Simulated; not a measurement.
# Br on Pt(111): change of the work function

Wanted: Δφ(θ) for Br/Pt(111), starting from the bridge site.

Calculated with an electronic-structure code; plane-wave DFT, PBE-D3(BJ), built-in PAW.

### Step 1. Starting point

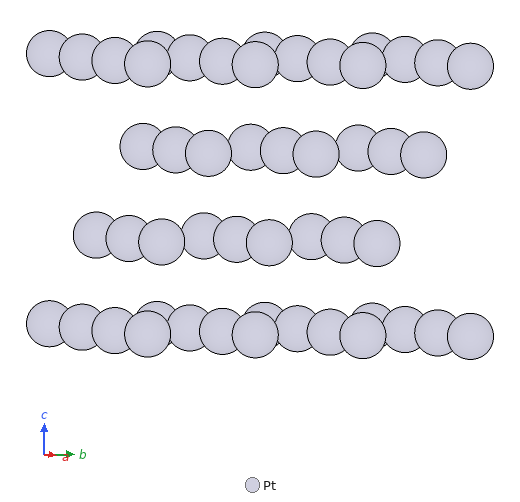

The starting structure, seen from the side, with the c axis up (platinum light grey). 3×3×1 cells are drawn. Some periodic images of atoms are drawn too.

The cell holds 4 atoms: 4 Pt. Its edges and angles: a = 2.772 Å, b = 2.772 Å, c = 24.790 Å, α = 90.0°, β = 90.0°, γ = 60.0°. Vacuum lies along c.

### Step 2. The clean slab

The bare slab comes first, as the zero from which every change is counted. The two lowest layers are held at bulk places and the upper ones relax. The dipole correction removes the false field that a one-sided slab makes across the periodic vacuum, so each face gets a flat vacuum level of its own.

File input.yaml:

```yaml
crystal:
  lattice:
    - [2.7718585823, 0.0, 0.0]
    - [1.3859292911, 2.4004999479, 0.0]
    - [0.0, 0.0, 24.7896391657]
  atoms:
    - { symbol: Pt, position: [0.0, 0.0, 0.3630549013] }
    - { symbol: Pt, position: [0.3333333333, 0.3333333333, 0.4543516338] }
    - { symbol: Pt, position: [0.6666666667, 0.6666666667, 0.5456483662] }
    - { symbol: Pt, position: [0.0, 0.0, 0.6369450987] }
kpoints:
  mp_grid: { grid: [12, 12, 1] }
hamiltonian:
  xc: pbe
  dispersion: d3bj
scf:
  occupations: { method: fermi_dirac, width: 0.1 }
  convergence: { dr2_threshold: 1.0e-08 }
efield:
  axis: 3
  dipole_correction: true
  ramp_position: 0.97
  ramp_width: 0.06
relax:
  f_tol: 0.02
  max_steps: 60
  constraints: [{ sites: [0, 1] }]
output:
  write_potential: true
  write_density: true
  volumetric_format: npy
```

Command:

```bash
$ dft run input.yaml --threads 8 --pin off --max-ram 12288MiB --backend cpu --events-out ev --progress --plain --runs-dir out
```

Numbers of over 12 decimals in the logs are rounded to 6 here.

Log:

```text
Engine: dft, x86_64-unknown-linux-gnu
Pseudopotentials: kind: paw
Pseudopotential: Pt, paw, valence charge 18, recommended cutoff 420 eV (normal), Pt.paw
Functional definition: PBE
  parameter kappa = 0.804
  parameter beta = 0.066725
  exchange = pbe_x(kappa = kappa, mu = beta*pi^2/3)
  correlation = pbe_c(beta = beta)
Crystal: 4 atoms, lattice volume = 164.946 Å³
Basis set: ecut = 420 eV, 3263 PW (Γ), exchange–correlation on 40×40×360 points (8 copies of the dense FFT grid, shifted against one another)
Bands: 44, of which v1, the nominal top of the filled ones, is band 36 counted from 1 (35 counted from 0)
Symmetry: 6 space group operations
k-points: 19 of 144 (time reversal used)
Non-local potential: Pt, projectors of the file, l = 0: 3, l = 1: 2, l = 2: 2, l = 3: 1
PAW form: soft (Blöchl's): semilocal exchange-correlation on the pseudo side does not see the compensation charge
PAW one-centre angular grid: Pt, 590 points (default); XC on 64 Gauss nodes
Initial density: superposition of atomic densities (neutral atoms: chi_scale 0, normalization atom), corrected by the library's trained network
Initial wavefunctions: pseudopotential atomic-orbital guess
Functional: x = pbe(κ = 0.804, μ = 0.219515), c = pbe(β = 0.066725)
SCF iter   1: F=—  HF=-50093.309829 eV  |F-HF|=—  |Δ(HF+E_count)|=         —  Δρ=5.75e-3  dr2=3.09e-1  ethr=1.77e-3  p=0.000 e·Å  D=2.45e-13 V/Å  ΔV_dip=-0.00 eV  dr2_dipole=3.81e-7  V_vac-E_F(+/−)=5.23/5.23 eV  ⟨swp⟩=8.8  Hψ=3876  notcnv=0  defer=3
efield: sawtooth ramp at fractional position 0.9700 (set: `efield.ramp_position`, or a place that a band, a saddle search or an elastic batch's reference lends), width 0.0600; the density the first Hamiltonian is built on has a dipole p = 0.000 e·Å; the dipole correction subtracts the counter field D = 2.45e-13 V/Å, which shifts the + side's vacuum level by -0.00 eV against the − side's; the planar-averaged density in the ramp window peaks in size at 7.4e-6 e/Å³
preconditioner: auto → LDOS  [metal: Δε(μ)=0.021 eV  Ē_g=7.789 eV  σ=0.100 eV  W_gap=0.05  n_scr=18 (ndim 8)  ℏωp=18.3 eV  f_vac=0.582  D(μ)=6.47/eV (n_scr^D=38)  β→1.0]
SCF iter   2: F=—  HF=-50093.308210 eV  |F-HF|=—  |Δ(HF+E_count)|=   1.62e-3  Δρ=3.29e-3  dr2=3.42e-2  ethr=4.29e-4  p=-0.000 e·Å  D=-9.36e-6 V/Å  ΔV_dip=0.00 eV  dr2_dipole=9.82e-8  V_vac-E_F(+/−)=5.71/5.71 eV  ⟨swp⟩=2.5  Hψ=1067  notcnv=0  defer=17
SCF iter   3: F=—  HF=-50093.305557 eV  |F-HF|=—  |Δ(HF+E_count)|=   2.65e-3  Δρ=1.41e-3  dr2=2.98e-2  ethr=4.75e-5  p=0.000 e·Å  D=7.76e-6 V/Å  ΔV_dip=-0.00 eV  dr2_dipole=2.73e-8  V_vac-E_F(+/−)=5.60/5.60 eV  ⟨swp⟩=2.6  Hψ=1528  notcnv=0  defer=17
SCF iter   4: F=—  HF=-50093.303336 eV  |F-HF|=—  |Δ(HF+E_count)|=   2.22e-3  Δρ=6.04e-4  dr2=1.66e-3  ethr=4.14e-5  p=-0.000 e·Å  D=-5.40e-7 V/Å  ΔV_dip=0.00 eV  dr2_dipole=8.62e-11  V_vac-E_F(+/−)=5.69/5.69 eV  ⟨swp⟩=2.1  Hψ=1183  notcnv=0  defer=17
SCF iter   5: F=—  HF=-50093.303240 eV  |F-HF|=—  |Δ(HF+E_count)|=   9.69e-5  Δρ=2.71e-4  dr2=8.45e-5  ethr=2.30e-6  p=-0.000 e·Å  D=-3.84e-7 V/Å  ΔV_dip=0.00 eV  dr2_dipole=9.16e-10  V_vac-E_F(+/−)=5.68/5.68 eV  ⟨swp⟩=2.7  Hψ=1289  notcnv=0  defer=17
SCF iter   6: F=—  HF=-50093.303279 eV  |F-HF|=—  |Δ(HF+E_count)|=   3.98e-5  Δρ=4.16e-5  dr2=6.88e-6  ethr=1.17e-7  p=-0.000 e·Å  D=-3.56e-7 V/Å  ΔV_dip=0.00 eV  dr2_dipole=3.98e-10  V_vac-E_F(+/−)=5.66/5.66 eV  ⟨swp⟩=2.3  Hψ=1269  notcnv=0  defer=17
SCF iter   7: F=—  HF=-50093.303285 eV  |F-HF|=—  |Δ(HF+E_count)|=   5.92e-6  Δρ=1.19e-5  dr2=1.40e-7  ethr=9.55e-9  p=-0.000 e·Å  D=-6.60e-8 V/Å  ΔV_dip=0.00 eV  dr2_dipole=8.23e-11  V_vac-E_F(+/−)=5.66/5.66 eV  ⟨swp⟩=2.1  Hψ=1242  notcnv=0  defer=15
SCF iter   8: F=-50093.303286 eV  HF=-50093.303286 eV  |F-HF|=5.50e-8  |Δ(HF+E_count)|=   2.84e-7  Δρ=3.95e-6  dr2=8.81e-9  ethr=1.39e-11  p=0.000 e·Å  D=1.73e-9 V/Å  ΔV_dip=-0.00 eV  dr2_dipole=1.46e-11  V_vac-E_F(+/−)=5.66/5.66 eV  ⟨swp⟩=8.6  Hψ=6858  notcnv=0
SCF 1 converged in 8 iterations: F = -50093.303286 eV  dr2 = 8.81e-9
  greatest PAW one-centre occupation: 1.000 electrons in one spin orbital (limit 2), on the Pt atom at site 2 (counted from 0), in its partial waves of l = 0
relax step   1: F+E_penalty+E_count = -50093.30328559 eV  Δ(F+E_penalty+E_count) = +0.000e0 eV  max|allowed force component| = 3.048e-1 eV/Å  Δτ_max = 0.0000 Å  (8 SCF iters, accepted)
Initial density: handed on by an earlier stage of this run
Initial wavefunctions: those handed on with the density
iter 1 solved again at ethr=2.80e-4 eV; its pass at ethr=3.10e-3 eV (dr2=2.02e-1 eV) is discarded
SCF iter   1: F=—  HF=-50093.308754 eV  |F-HF|=—  |Δ(HF+E_count)|=         —  Δρ=5.32e-3  dr2=2.27e-1  ethr=2.80e-4  p=0.000 e·Å  D=3.92e-7 V/Å  ΔV_dip=-0.00 eV  dr2_dipole=7.88e-2  V_vac-E_F(+/−)=5.68/5.68 eV  ⟨swp⟩=1.7  Hψ=2806  notcnv=0  defer=18
efield: sawtooth ramp at fractional position 0.9700 (set: `efield.ramp_position`, or a place that a band, a saddle search or an elastic batch's reference lends), width 0.0600; the density the first Hamiltonian is built on has a dipole p = 0.000 e·Å; the dipole correction subtracts the counter field D = 3.92e-7 V/Å, which shifts the + side's vacuum level by -0.00 eV against the − side's; the planar-averaged density in the ramp window peaks in size at 2.4e-6 e/Å³
eigensolver tolerance schedule calibrated: the retry pair's looser diagonalisation under-reported the residual by θ = 0.11 (0.11/decade); ethr = c·dr2/N_el runs at the constant in force after the calibration composes with the one it found (an armed cap, an earlier calibration), c = 8.9e-2
preconditioner: auto → LDOS  [metal: Δε(μ)=0.026 eV  Ē_g=7.788 eV  σ=0.100 eV  W_gap=0.07  n_scr=18 (ndim 8)  ℏωp=18.3 eV  f_vac=0.579  D(μ)=6.60/eV (n_scr^D=50)  β→1.0]
SCF iter   2: F=—  HF=-50093.305930 eV  |F-HF|=—  |Δ(HF+E_count)|=   2.82e-3  Δρ=2.28e-3  dr2=3.79e-2  ethr=2.80e-4  p=0.001 e·Å  D=1.46e-3 V/Å  ΔV_dip=-0.04 eV  dr2_dipole=9.70e-3  V_vac-E_F(+/−)=5.62/5.66 eV  ⟨swp⟩=2.1  Hψ=1247  notcnv=0  defer=18
SCF iter   3: F=—  HF=-50093.303624 eV  |F-HF|=—  |Δ(HF+E_count)|=   2.31e-3  Δρ=1.57e-3  dr2=1.41e-2  ethr=4.71e-5  p=-0.004 e·Å  D=-4.71e-3 V/Å  ΔV_dip=0.12 eV  dr2_dipole=8.23e-6  V_vac-E_F(+/−)=5.77/5.66 eV  ⟨swp⟩=2.5  Hψ=1427  notcnv=0  defer=18
SCF iter   4: F=—  HF=-50093.301108 eV  |F-HF|=—  |Δ(HF+E_count)|=   2.52e-3  Δρ=3.34e-4  dr2=5.21e-4  ethr=1.75e-5  p=-0.002 e·Å  D=-1.68e-3 V/Å  ΔV_dip=0.04 eV  dr2_dipole=2.44e-5  V_vac-E_F(+/−)=5.70/5.66 eV  ⟨swp⟩=2.6  Hψ=1369  notcnv=0  defer=18
[...]
SCF iter   6: F=—  HF=-50093.308943 eV  |F-HF|=—  |Δ(HF+E_count)|=   2.00e-6  Δρ=5.96e-5  dr2=2.78e-5  ethr=1.53e-7  p=-0.001 e·Å  D=-6.10e-4 V/Å  ΔV_dip=0.02 eV  dr2_dipole=2.22e-8  V_vac-E_F(+/−)=5.68/5.66 eV  ⟨swp⟩=1.1  Hψ=819  notcnv=0  defer=18
SCF iter   7: F=—  HF=-50093.308952 eV  |F-HF|=—  |Δ(HF+E_count)|=   9.29e-6  Δρ=2.17e-5  dr2=3.70e-6  ethr=3.86e-8  p=-0.001 e·Å  D=-6.48e-4 V/Å  ΔV_dip=0.02 eV  dr2_dipole=8.99e-8  V_vac-E_F(+/−)=5.68/5.66 eV  ⟨swp⟩=1.1  Hψ=855  notcnv=0  defer=18
SCF iter   8: F=—  HF=-50093.308953 eV  |F-HF|=—  |Δ(HF+E_count)|=   3.84e-7  Δρ=7.46e-6  dr2=2.91e-7  ethr=5.14e-9  p=-0.001 e·Å  D=-6.27e-4 V/Å  ΔV_dip=0.02 eV  dr2_dipole=2.70e-9  V_vac-E_F(+/−)=5.68/5.66 eV  ⟨swp⟩=1.3  Hψ=873  notcnv=0  defer=18
SCF iter   9: F=—  HF=-50093.308953 eV  |F-HF|=—  |Δ(HF+E_count)|=   6.52e-8  Δρ=2.65e-6  dr2=1.69e-8  ethr=4.04e-10  p=-0.001 e·Å  D=-6.20e-4 V/Å  ΔV_dip=0.02 eV  dr2_dipole=1.68e-10  V_vac-E_F(+/−)=5.68/5.66 eV  ⟨swp⟩=2.0  Hψ=1221  notcnv=0  defer=18
SCF iter  10: F=-50093.308953 eV  HF=-50093.308953 eV  |F-HF|=4.19e-9  |Δ(HF+E_count)|=   1.01e-8  Δρ=7.50e-7  dr2=2.64e-9  ethr=1.39e-11  p=-0.001 e·Å  D=-6.18e-4 V/Å  ΔV_dip=0.02 eV  dr2_dipole=7.21e-11  V_vac-E_F(+/−)=5.68/5.66 eV  ⟨swp⟩=10.3  Hψ=5956  notcnv=0
SCF 3 converged in 10 iterations: F = -50093.308953 eV  dr2 = 2.64e-9
relax step   3: F+E_penalty+E_count = -50093.30895285 eV  Δ(F+E_penalty+E_count) = -5.667e-3 eV  max|allowed force component| = 2.320e-2 eV/Å  Δτ_max = 0.0351 Å  (10 SCF iters, accepted)
SCF iter   1: F=—  HF=-50093.308995 eV  |F-HF|=—  |Δ(HF+E_count)|=         —  Δρ=2.55e-4  dr2=4.61e-4  ethr=9.68e-6  p=-0.001 e·Å  D=-6.18e-4 V/Å  ΔV_dip=0.02 eV  dr2_dipole=1.53e-4  V_vac-E_F(+/−)=5.68/5.66 eV  ⟨swp⟩=2.0  Hψ=1296  notcnv=0  defer=18
efield: sawtooth ramp at fractional position 0.9700 (set: `efield.ramp_position`, or a place that a band, a saddle search or an elastic batch's reference lends), width 0.0600; the density the first Hamiltonian is built on has a dipole p = -0.001 e·Å; the dipole correction subtracts the counter field D = -6.18e-4 V/Å, which shifts the + side's vacuum level by +0.02 eV against the − side's; the planar-averaged density in the ramp window peaks in size at 1.3e-6 e/Å³
preconditioner: auto → LDOS  [metal: Δε(μ)=0.025 eV  Ē_g=7.821 eV  σ=0.100 eV  W_gap=0.06  n_scr=18 (ndim 8)  ℏωp=18.3 eV  f_vac=0.581  D(μ)=6.62/eV (n_scr^D=50)  β→1.0]
SCF iter   2: F=—  HF=-50093.309009 eV  |F-HF|=—  |Δ(HF+E_count)|=   1.35e-5  Δρ=1.13e-4  dr2=9.81e-5  ethr=6.40e-7  p=-0.000 e·Å  D=-4.91e-4 V/Å  ΔV_dip=0.01 eV  dr2_dipole=2.76e-5  V_vac-E_F(+/−)=5.67/5.66 eV  ⟨swp⟩=2.1  Hψ=1246  notcnv=0  defer=18
SCF iter   3: F=—  HF=-50093.309010 eV  |F-HF|=—  |Δ(HF+E_count)|=   1.11e-6  Δρ=1.20e-4  dr2=7.28e-5  ethr=1.36e-7  p=-0.001 e·Å  D=-9.28e-4 V/Å  ΔV_dip=0.02 eV  dr2_dipole=3.04e-6  V_vac-E_F(+/−)=5.68/5.66 eV  ⟨swp⟩=2.5  Hψ=1376  notcnv=0  defer=18
SCF iter   4: F=—  HF=-50093.308995 eV  |F-HF|=—  |Δ(HF+E_count)|=   1.51e-5  Δρ=1.73e-5  dr2=1.55e-6  ethr=1.01e-7  p=-0.001 e·Å  D=-6.77e-4 V/Å  ΔV_dip=0.02 eV  dr2_dipole=8.37e-8  V_vac-E_F(+/−)=5.68/5.66 eV  ⟨swp⟩=2.1  Hψ=1209  notcnv=0  defer=18
SCF iter   5: F=—  HF=-50093.308993 eV  |F-HF|=—  |Δ(HF+E_count)|=   1.75e-6  Δρ=8.53e-6  dr2=4.07e-7  ethr=2.15e-9  p=-0.001 e·Å  D=-6.85e-4 V/Å  ΔV_dip=0.02 eV  dr2_dipole=6.67e-9  V_vac-E_F(+/−)=5.68/5.66 eV  ⟨swp⟩=2.9  Hψ=1454  notcnv=0  defer=18
SCF iter   6: F=—  HF=-50093.308993 eV  |F-HF|=—  |Δ(HF+E_count)|=   3.56e-8  Δρ=4.28e-6  dr2=1.24e-7  ethr=5.65e-10  p=-0.001 e·Å  D=-6.80e-4 V/Å  ΔV_dip=0.02 eV  dr2_dipole=1.34e-10  V_vac-E_F(+/−)=5.68/5.66 eV  ⟨swp⟩=1.1  Hψ=820  notcnv=0  defer=18
SCF iter   7: F=—  HF=-50093.308993 eV  |F-HF|=—  |Δ(HF+E_count)|=   2.43e-8  Δρ=1.62e-6  dr2=2.62e-8  ethr=1.73e-10  p=-0.001 e·Å  D=-6.78e-4 V/Å  ΔV_dip=0.02 eV  dr2_dipole=1.68e-10  V_vac-E_F(+/−)=5.68/5.66 eV  ⟨swp⟩=1.1  Hψ=822  notcnv=0  defer=18
SCF iter   8: F=-50093.308993 eV  HF=-50093.308993 eV  |F-HF|=1.13e-9  |Δ(HF+E_count)|=   4.25e-9  Δρ=7.40e-7  dr2=2.75e-9  ethr=1.39e-11  p=-0.001 e·Å  D=-6.80e-4 V/Å  ΔV_dip=0.02 eV  dr2_dipole=1.51e-11  V_vac-E_F(+/−)=5.68/5.66 eV  ⟨swp⟩=9.6  Hψ=5538  notcnv=0
SCF 4 converged in 8 iterations: F = -50093.308993 eV  dr2 = 2.75e-9
relax step   4: F+E_penalty+E_count = -50093.30899296 eV  Δ(F+E_penalty+E_count) = -4.010e-5 eV  max|allowed force component| = 6.593e-4 eV/Å  Δτ_max = 0.0039 Å  (8 SCF iters, accepted)
NSCF: frozen V_eff on 19 k-points
the band table was solved once a step of the walk had ended and its energy, with any forces and stress, was formed, with the checks that follow a solve (4575 applications of the Hamiltonian). They found nothing against the state; the energy, forces and stress were not computed again (output.eigenvalues in the input reference)
WARN: The output density's exchange-correlation potential varies sharply where the density is thin. Do not read a vacuum level from v_tot or v_xc, or from such a field of the output density. On a cell that repeats whose density bears no net charge and no dipole along the vacuum's axis use v_es (v_loc + v_h of the components); under efield.dipole_correction with no amplitude use v_es + v_field, which holds any externa [...]
SCF converged after 8 iterations
Free energy (F): -50093.308993 eV
Harris-Foulkes:  -50093.308993 eV  (|F-HF|=1.13e-9)
Internal energy: -50093.093236 eV  (E = F + TS)
E sigma→0 (E₀):  -50093.201115 eV
Entropy (-TS):   -0.215756 eV (-53.939 meV/atom)
Fermi energy:    4.921349 eV
Dipole field:    D = -0.000674 V/Å  (p = -0.000614 e·Å, saw-weighted, corrected)
Work function:   Φ+ = 5.6770 eV   Φ− = 5.6603 eV
Levels:          The Fermi level and band energies are counted from a zero that moves with the ramp; work functions are not
--- Per-component energies (eV) ---
  E_band       = -1820.784494
  E_kinetic    = 2547.958551
  E_local      = -125491.289168  (includes V_loc(G=0)·N_el)
  E_nonlocal   = 800.168027
  E_hartree    = 61342.608803
  E_xc         = -1045.111479
  E_vxc        = -1208.504771  (∫ρ·V_xc dr)
  E_paw        = -37816.177382  (= ΣΔE_a)
  E_vpaw       = -1154.344410  (= ΣTr[D̂ρ^β])
  E_aug_tail   = 0.000800  (compensation charges beyond the density's cutoff)
  E_efield     = 0.000000  (sawtooth field / dipole correction)
  E_vefield    = 0.000455  (∫n·V_field dr)
  E_ewald      = 49571.059100
  E_disp       = -2.310488  (pairwise vdW)
  E_smearing   = -0.215756  (= −TS)
  E_closure    = -0.000000  (closes the sum)
  Σ components = -50093.308993   (vs F -50093.308993, Δ=0.00e0)
--- Forces (eV/Å), atoms counted from 1 ---
  atom   1  Pt    -0.00000000    -0.00000000    -0.28250401
  atom   2  Pt     0.00000000     0.00000000     0.28342557
  atom   3  Pt    -0.00000000    -0.00000000    -0.00065929
  atom   4  Pt    -0.00000000     0.00000000    -0.00025980
  max |Σ_I F_I| component: 2.47e-6 eV/Å
--- Band table (eV; the first three rows and the last of 19) ---
  k-point 0: bands = [... 32 lower, 3.3351, 3.7010, 3.7010, 4.4350, 4.4350, 4.4805, 4.9018, 4.9018, ... 4 higher]
  k-point 1: bands = [... 32 lower, 3.2167, 3.5589, 3.7194, 3.8366, 4.2546, 4.4292, 4.9136, 5.4286, ... 4 higher]
  k-point 2: bands = [... 32 lower, 3.0400, 3.1289, 3.4807, 3.7119, 4.4097, 4.6287, 4.9407, 6.4097, ... 4 higher]
  k-point 18: bands = [... 32 lower, 4.2494, 4.6184, 4.6367, 4.6436, 9.8281, 9.8816, 9.8849, 10.6480, ... 4 higher]
--- Relaxed structure (4 steps of the walk, 3 accepted, 0 SCFs on fresh bases) ---
  F+E_penalty+E_count = -50093.30899296 eV   max|allowed force component| = 6.593e-4 eV/Å
  atoms:
    - { symbol: Pt, position: [0.0, 0.0, 0.363055] }
    - { symbol: Pt, position: [0.333333, 0.333333, 0.454352] }
    - { symbol: Pt, position: [0.666667, 0.666667, 0.545589] }
    - { symbol: Pt, position: [6.004160404724615e-19, -3.0020802023623135e-19, 0.638516] }
```

It took 10 s on 8 threads of Intel Xeon Platinum 8175M at 2.50GHz (Skylake/Cascade Lake), shared host; peak memory 0.68 GiB.

Relaxation path:

```
step  energy less that of the first step (eV)  largest force component (eV/Å)
   1                                   0.0000                          0.3048
   2                                   0.0022                          0.3554
   3                                  -0.0057                          0.0232
   4                                  -0.0057                          0.0007
```

Relaxation step 2 was tried and not accepted.

Forces are held to the 6 operations that the run works with; a distortion that breaks them can't arise in this run.

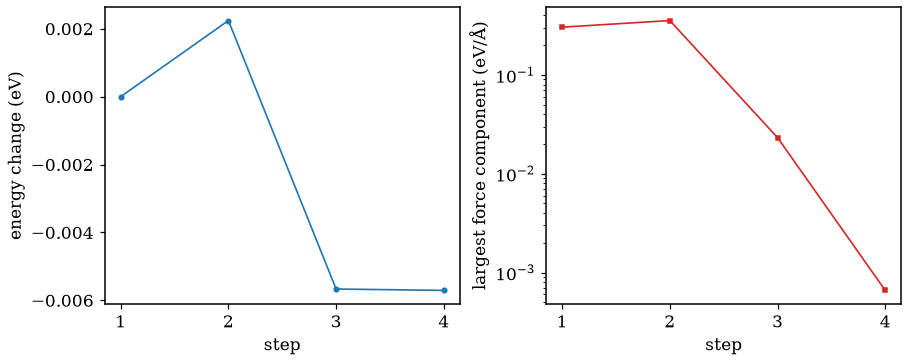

Energy and largest force along the relaxation.

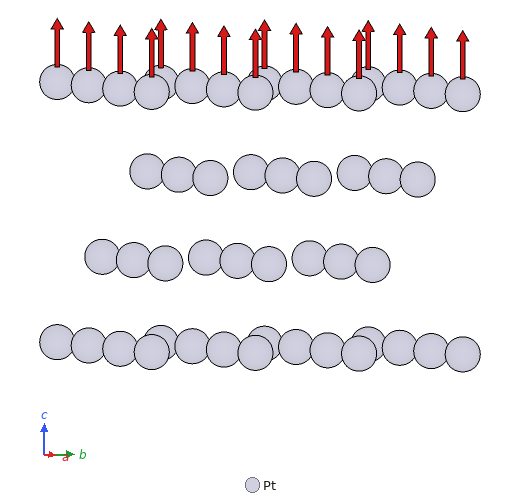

Displacements in the relaxation, exaggerated; the longest in the cell stands for 0.04 Å. 3×3×1 cells are drawn. Some periodic images of atoms are drawn too.

The atoms that moved most (Å):

```csv
atom,dx,dy,dz,length
Pt4,0.000,0.000,0.039,0.039
```

This step gave:

| Property | Result |
| --- | --- |
| energy at zero smearing | -50093.2011 eV |
| work function, upper face | 5.677 eV |
| dipole along the normal | -6.14e-4 e·Å |

Running mean over 2.263 Å of the planar mean; the ramp of the sawtooth is left out. Table of electron's electrostatic potential energy less the Fermi level by z:

```csv
z (Å),electron's electrostatic potential energy less the Fermi level (eV)
4,5.66
5,5.66
6,5.60
7,4.59
8,-4.98
9,-11.6
10,-12.1
11,-12.2
12,-12.3
13,-12.3
14,-11.9
15,-11.6
16,-11.3
17,-2.73
18,5.03
19,5.64
20,5.67
21,5.68
```

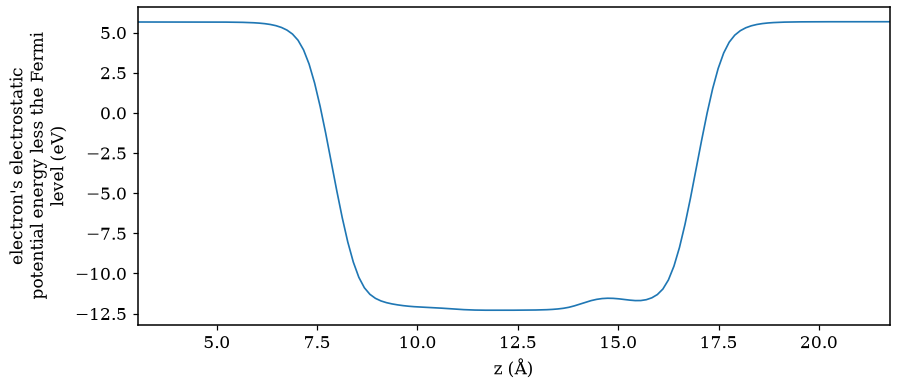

Electron's electrostatic potential energy less the Fermi level, plotted against z.

The relaxation took 4 steps and lowered the energy by 0.0057 eV; the largest force on the free atoms ends at 6.6e-4 eV/Å.

The work function of the upper face is 5.68 eV.

(Continued in part 2 of 6.)

[Logs are printed without paths, hosts, clocks, repeated set-up lines and the standing remarks that a program may print on its own settings, such as how far it seeks lower states.]

[Hosts, paths, dates, database ids (printed as entryN), source tags and the programs' standing remarks are cut or masked in the printed files.]

[Maps of the electrostatic potential energy from the program leave out the sawtooth potential of an applied field or a dipole correction, so their vacuum need not be flat; planar profiles and work functions include it.]
